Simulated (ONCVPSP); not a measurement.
# Pseudopotential generation for Mg: ONCV, PBE

Do these settings give a usable potential? It is generated, then checked for transferability, scattering, ghosts and hardness.

Program: ONCVPSP 4.0.1.1 (patched build). Reference atom: PBE, scalar-relativistic, spherical and spin-unpolarised. All values are calculated.

### Step 1. Settings

The settings as typed:

```json
{
  "element": "magnesium (Mg, Z = 12)",
  "type": "optimised norm-conserving Vanderbilt (ONCV)",
  "frozen core": "[He]",
  "valence charge": "10",
  "reference configuration": "2s2 2p6 3s2",
  "partial waves": "2s+3s: rc 1.40 bohr, ncon 3, nbas 6, qcut 8.6 1/bohr, 2 projectors; 2p: rc 1.10 bohr, ncon 4, nbas 8, qcut 14.8 1/bohr, 2 projectors, debl 3.4 Ha; d scattering state at 0.03 Ha: rc 1.40 bohr, ncon 5, nbas 10, qcut 5.9 1/bohr, 2 projectors, debl 2 Ha",
  "local potential": "polynomial inside 1.00 bohr (lpopt 5, dvloc0 2 Ha)",
  "core correction": "Teter function, fcfact 4.25, rcfact 1.1"
}
```

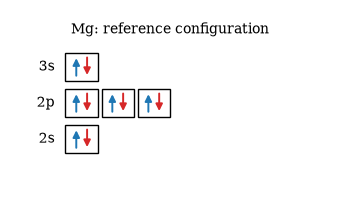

The outer shells as boxes. The arrows follow Hund's rule for the drawing; the calculation itself is spin-unpolarised.

The nodes and maxima of the atom's own shells, from an earlier all-electron run, set the scale for the radii.

All-electron outer shells of the reference configuration (PBE, scalar-relativistic, ld1.x):

| shell | level (eV) | outermost node (bohr) | outermost maximum (bohr) |
| --- | --- | --- | --- |
| 1s | -1259.65 | – | 0.09 |
| 2s | -79.85 | 0.18 | 0.54 |
| 2p | -46.61 | – | 0.48 |
| 3s | -4.70 | 0.90 | 2.56 |
| 3p | -1.33 | 0.96 | 3.46 |

### Step 2. Generating the potential

The input, Mg.dat:

```
# ATOM AND REFERENCE CONFIGURATION
# atsym  z   nc   nv     iexc    psfile
  Mg 12.00    1    3        4      upf
#
#   n    l    f
    1    0    2.00
    2    0    2.00
    2    1    6.00
    3    0    2.00
#
# PSEUDOPOTENTIAL AND OPTIMIZATION
# lmax
    2
#
#   l,   rc,      ep,       ncon, nbas, qcut
    0    1.40    0.00    3    6    8.60
    1    1.10    0.00    4    8   14.80
    2    1.40    0.03    5   10    5.90
#
# LOCAL POTENTIAL
# lloc, lpopt,  rc(5),   dvloc0
    4    5    1.00    2.00
#
# VANDERBILT-KLEINMAN-BYLANDER PROJECTORs
# l, nproj, debl
    0    2    2.90
    1    2    3.40
    2    2    2.00
#
# MODEL CORE CHARGE
# icmod, fcfact, rcfact
    3    4.25    1.10
#
# LOG DERIVATIVE ANALYSIS
# epsh1, epsh2, depsh
   -4.00    5.00    0.02
#
# OUTPUT GRID
# rlmax, drl
    6.00    0.01
#
# TEST CONFIGURATIONS
# ncnf
    4
# nvcnf
#   n    l    f
    3
    2    0    2.00
    2    1    6.00
    3    0    1.00
#
    3
    2    0    2.00
    2    1    6.00
    3    0    0.00
#
    3
    2    0    2.00
    2    1    6.00
    3    0    1.50
#
    4
    2    0    2.00
    2    1    6.00
    3    0    1.00
    3    1    1.00
#
```

The run is started by

```sh
$ oncvpsp.x < Mg.dat > Mg.out
```

Output in Mg.out (without the consistency checks and plot data):

```text
ONCVPSP  (Optimized Norm-Conservinng Vanderbilt PSeudopotential)
scalar-relativistic version 4.0.1.1, modified

#   n    l    f        energy (Ha)
    1    0    2.00    -4.6291303E+01
    2    0    2.00    -2.9342667E+00
    2    1    6.00    -1.7130252E+00
    3    0    2.00    -1.7292380E-01

Reference configufation results
  iterations    25
  all-electron total energy (Ha)   -2.00279817D+02

Begin loop to  construct optimized pseudo wave functions
and semi-local pseudopoentials for all angular momenta

Calculating optimized projector #   1

 for l=   0

    Fraction of norm inside rc  0.970422
    Optimizing pswf for qcut=   8.61 a_B^-1,  ecut=  37.05 Ha
    Residual kinetic energy error=  6.05D-08 Ha

    Energy error per electron        Cutoff
         Ha          eV             Ha
         0.01000     0.27211       15.97
         0.00100     0.02721       21.67
         0.00010     0.00272       26.42
         0.00001     0.00027       30.35

Calculating optimized projector #   2

 for l=   0

    Fraction of norm inside rc  0.044061
    Optimizing pswf for qcut=   8.61 a_B^-1,  ecut=  37.05 Ha
    Residual kinetic energy error=  7.75D-08 Ha

    Energy error per electron        Cutoff
         Ha          eV             Ha
         0.01000     0.27211        9.59
         0.00100     0.02721       15.16
         0.00010     0.00272       20.86
         0.00001     0.00027       26.28

   Wellstate for l =  1  n =  4
     eigenvalue =   1.6870
     asymptotic potential =   2.1870
     half-point radius =  3.1428

Calculating optimized projector #   1

 for l=   1

    Fraction of norm inside rc  0.872544
    Optimizing pswf for qcut=  14.81 a_B^-1,  ecut= 109.63 Ha
    Residual kinetic energy error=  5.62D-08 Ha

    Energy error per electron        Cutoff
         Ha          eV             Ha
         0.01000     0.27211       59.19
         0.00100     0.02721       72.91
         0.00010     0.00272       84.40
         0.00001     0.00027       93.40

Calculating optimized projector #   2

 for l=   1

    Fraction of norm inside rc  0.055840
    Optimizing pswf for qcut=  14.81 a_B^-1,  ecut= 109.63 Ha
    Residual kinetic energy error=  9.49D-08 Ha

    Energy error per electron        Cutoff
         Ha          eV             Ha
         0.01000     0.27211       50.78
         0.00100     0.02721       68.07
         0.00010     0.00272       82.17
         0.00001     0.00027       92.92

   Wellstate for l =  2  n =  3
     eigenvalue =   0.0300
     asymptotic potential =   0.5300
     half-point radius = 46.1524

   Wellstate for l =  2  n =  4
     eigenvalue =   2.0300
     asymptotic potential =   2.5300
     half-point radius =  3.0914

Calculating optimized projector #   1

 for l=   2

    Fraction of norm inside rc  0.000229
    Optimizing pswf for qcut=   5.90 a_B^-1,  ecut=  17.39 Ha
    Residual kinetic energy error=  1.17D-06 Ha

    Energy error per electron        Cutoff
         Ha          eV             Ha
         0.01000     0.27211        0.17
         0.00100     0.02721        0.77
         0.00010     0.00272        3.37
         0.00001     0.00027       10.15

Calculating optimized projector #   2

 for l=   2

    Fraction of norm inside rc  0.193603
    Optimizing pswf for qcut=   5.90 a_B^-1,  ecut=  17.39 Ha
    Residual kinetic energy error=  5.10D-03 Ha

    Energy error per electron        Cutoff
         Ha          eV             Ha
         0.01000     0.27211       15.18
         0.00100     0.02721       22.64
         0.00010     0.00272       50.70
         0.00001     0.00027      165.25

Construct Vanderbilt / Kleinmman-Bylander projectors

B matrix Hermiticity error, ll=   0
   1   2    1.4861E-04

  Orthonormal projector coefficients -1.4888E+00  7.6748E-01

B matrix Hermiticity error, ll=   1
   1   2   -2.5046E-04

  Orthonormal projector coefficients -1.4434E+01 -3.9029E+00

B matrix Hermiticity error, ll=   2
   1   2    1.7491E-06

  Orthonormal projector coefficients -1.1663E+01 -1.4648E+00

Model core correction analysis
  based on d2Exc/dn_idn_j

d2excae - all-electron derivatives

   -6.949169D-02   -6.204723D-02   -2.745356D-03
   -6.204847D-02   -6.473495D-02   -3.115127D-03
   -2.744662D-03   -3.114430D-03   -3.726933D-02

d2excps - pseudofunction derivatives with no core correction

   -7.152847D-02   -6.464371D-02   -3.003049D-03
   -6.464503D-02   -6.548986D-02   -3.164936D-03
   -3.002597D-03   -3.164248D-03   -3.728592D-02

rms 2nd derivative error    1.427523E-03

rmatch, rhocmatch    0.2282   63.5063

Teter function model core charge with specified parameters

d2excps - pseudofunction derivatives with core correction

   -6.674282D-02   -6.501210D-02   -2.737570D-03
   -6.501209D-02   -6.598155D-02   -3.181546D-03
   -2.736845D-03   -3.180860D-03   -3.727120D-02

rms 2nd derivative error    1.722166E-03

Pseudoatom total energy  -62.648777

Diagnostic tests using Vanderbilt-Kleinman-Bylander pseudopotentials
  1 or more projectors used as specified by nproj input data

   l    rcore       rmatch      e in        delta e   norm test  slope test

   0   1.4062714   1.4489689  -2.9342667   0.0000034   1.0001348   1.0001173
   0   1.4062714   1.4489689  -0.1729238   0.0000025   1.0000250   1.0000131

   1   1.1004035   1.1338141  -1.7130252  -0.0000085   1.0001137   1.0001295
   1   1.1004035   1.1338141   1.6869748   0.0000446   1.0001804   1.0001804

   2   1.4062714   1.4489689   0.0300000   0.0000101   1.0000391   1.0000391
   2   1.4062714   1.4489689   2.0300000   0.0000257   1.0001039   1.0001039

 Testing for bound ghosts
   n   l    E NL Schr. Eq   E Basis Diag.   E Cutoff

   1   0       -2.934263       -2.934256     64.93
   2   0       -0.172921       -0.046413     64.93

   2   1       -1.713034       -1.712582    250.21

 Testing for highly-localized positive-energy ghosts
       l    <radius>/rc     E Basis Diag.   E Cutoff

Test configuration 0

   n   l     f        eae           eps        diff
   1   0  2.0000  -46.29130288
   2   0  2.0000   -2.93426666   -2.93426330    3.36D-06
   2   1  6.0000   -1.71302518   -1.71303368   -8.50D-06
   3   0  2.0000   -0.17292380   -0.17292133    2.47D-06

    Total energies and differences
      AE_ref= -2.00279817D+02  AE_tst= -2.00279817D+02  dif=  0.00D+00
      PS_ref= -6.26487772D+01  PS_tst= -6.26487772D+01  dif= -7.82D-14
      PSP excitation error=  7.82D-14

Test configuration 1

   n   l     f        eae           eps        diff
   1   0  2.0000  -46.63013699
   2   0  2.0000   -3.26756754   -3.26801710   -4.50D-04
   2   1  6.0000   -2.04605563   -2.04622652   -1.71D-04
   3   0  1.0000   -0.41813532   -0.41815000   -1.47D-05

    Total energies and differences
      AE_ref= -2.00279817D+02  AE_tst= -1.99987287D+02  dif=  2.93D-01
      PS_ref= -6.26487772D+01  PS_tst= -6.23562379D+01  dif=  2.93D-01
      PSP excitation error= -9.57D-06

Test configuration 2

   n   l     f        eae           eps        diff
   1   0  2.0000  -47.04686345
   2   0  2.0000   -3.67376858   -3.67516407   -1.40D-03
   2   1  6.0000   -2.45137639   -2.45202892   -6.53D-04

    Total energies and differences
      AE_ref= -2.00279817D+02  AE_tst= -1.99435128D+02  dif=  8.45D-01
      PS_ref= -6.26487772D+01  PS_tst= -6.18040239D+01  dif=  8.45D-01
      PSP excitation error= -6.47D-05

Test configuration 3

   n   l     f        eae           eps        diff
   1   0  2.0000  -46.45005748
   2   0  2.0000   -3.09087706   -3.09104666   -1.70D-04
   2   1  6.0000   -1.86953323   -1.86959968   -6.65D-05
   3   0  1.5000   -0.29104377   -0.29104546   -1.69D-06

    Total energies and differences
      AE_ref= -2.00279817D+02  AE_tst= -2.00164272D+02  dif=  1.16D-01
      PS_ref= -6.26487772D+01  PS_tst= -6.25332303D+01  dif=  1.16D-01
      PSP excitation error= -2.49D-06

Test configuration 4

   n   l     f        eae           eps        diff
   1   0  2.0000  -46.36912626
   2   0  2.0000   -3.01051320   -3.01096277   -4.50D-04
   2   1  6.0000   -1.78881336   -1.78928042   -4.67D-04
   3   0  1.0000   -0.20841368   -0.20842127   -7.59D-06
   3   1  1.0000   -0.07609841   -0.07609812    2.98D-07

    Total energies and differences
      AE_ref= -2.00279817D+02  AE_tst= -2.00151513D+02  dif=  1.28D-01
      PS_ref= -6.26487772D+01  PS_tst= -6.25204660D+01  dif=  1.28D-01
      PSP excitation error= -7.37D-06
```

Wall time 3.3 s (1 thread of AMD EPYC 9R45, shared host).

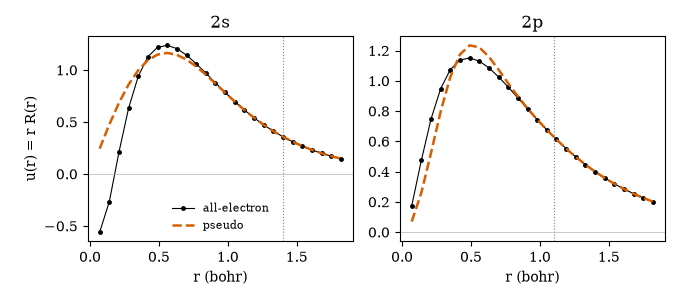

All-electron and pseudo partial waves (2s, 2p), with the matching radii dotted. The curves join 26 sampled radii.

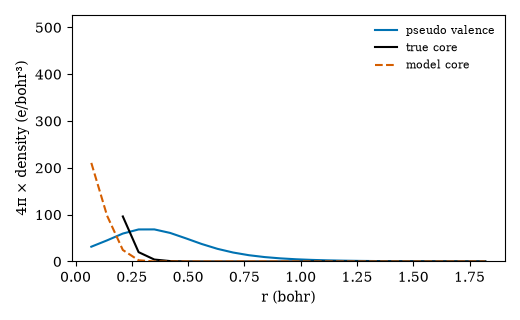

Valence density, true core and model core. The true core is left out near the nucleus, where the program caps it.

### Step 3. The configuration tests of the same run

Energies count from the reference configuration 2s2 2p6 3s2; the error is all-electron less pseudo.

```tsv
valence configuration	charge	ΔE all-electron (eV)	error AE − PS (meV)
2s2 2p6 3s1	+1	7.960	-0.3
2s2 2p6 3s0	+2	22.985	-1.8
2s2 2p6 3s1.5	+0.5	3.144	-0.1
2s2 2p6 3s1 3p1	0	3.491	-0.2
```

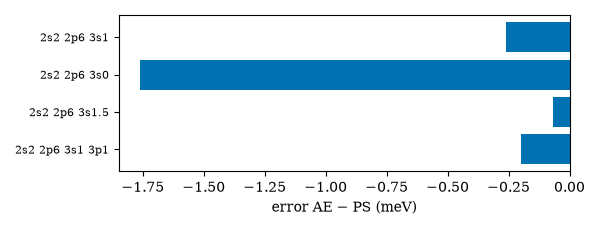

Error of the potential in each test configuration.

### Step 4. Does it scatter like the atom?

Taken from the files of the generation run. The phase is arctan(r·R′/R) of the radial function R, unwrapped, with energies in Ha. A pole is an energy at which the radial function vanishes at the test radius. The pseudo phase is shifted by a multiple of π to meet the all-electron one at the reference energy. Levels narrower than the energy grid can be missing from the poles. The last column is the largest difference on the grid between −0.5 and +0.5 Ha.

```tsv
channel	radius (bohr)	reference (Ha)	poles AE	poles PS	window around the reference with phases within 0.05 rad (Ha)	largest difference near zero (rad)
s	1.42	-0.17	-2.67	-2.67	the whole range	0.000
p	1.11	-1.71	-0.82	-0.82	the whole range	0.000
d	1.42	0.03	4.67	4.67	the whole range	0.000
```

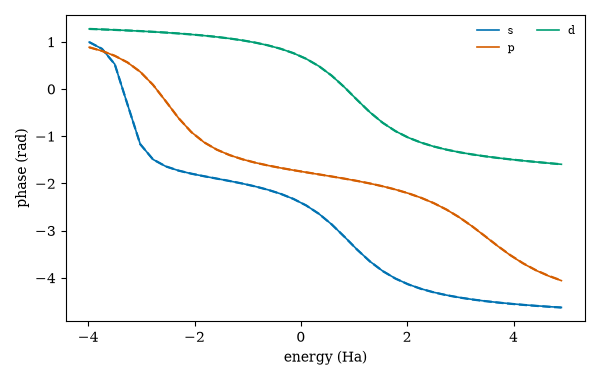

All-electron (solid) and pseudo (dashed) phases against energy.

### Step 5. Plane-wave cutoff and ghosts

From the same output: the cutoffs (Ha) at which the residual kinetic energy of the hardest occupied pseudo-wave falls to 1 and 0.1 mHa per electron are 73 Ha and 84 Ha.

The program's own ghost test: no bound ghost flagged; no localised positive-energy state flagged.

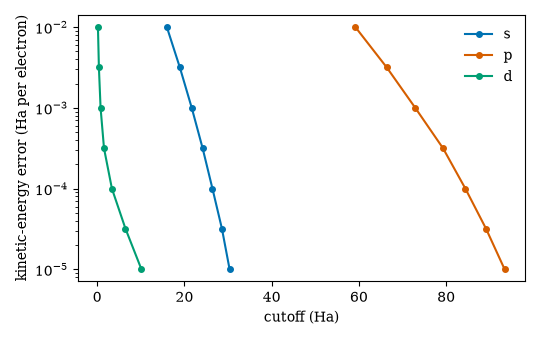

Convergence profile of the first projector's wave in each channel.

### Step 6. Results

| quantity | value |
| --- | --- |
| cutoffs for 1 and 0.1 mHa per electron, occupied waves | 73 Ha and 84 Ha |
| bound ghosts | none found |
| GHOST(+) flags | none at low energy |
| largest test error (AE − PS) | -1.8 meV, for 2s2 2p6 3s0 |
| largest phase difference near zero energy, channels read | 0.000 rad |
| rms error of d²Exc/dn², without and with the model core | 1.43 and 1.72 mHa |

By total energies transferability is very good: the largest error is 1.8 meV on 23.0 eV, for 2s2 2p6 3s0. By its cutoff, 73 Ha for the looser tolerance, it is very hard. At the looser tolerance the 2p wave is the slowest; 2s needs 22 Ha. No bound ghost shows below the valence levels. Near zero energy the phases of the channels with partial waves agree within 0.001 rad. These are tests on the free atom; a crystal test is still owed.
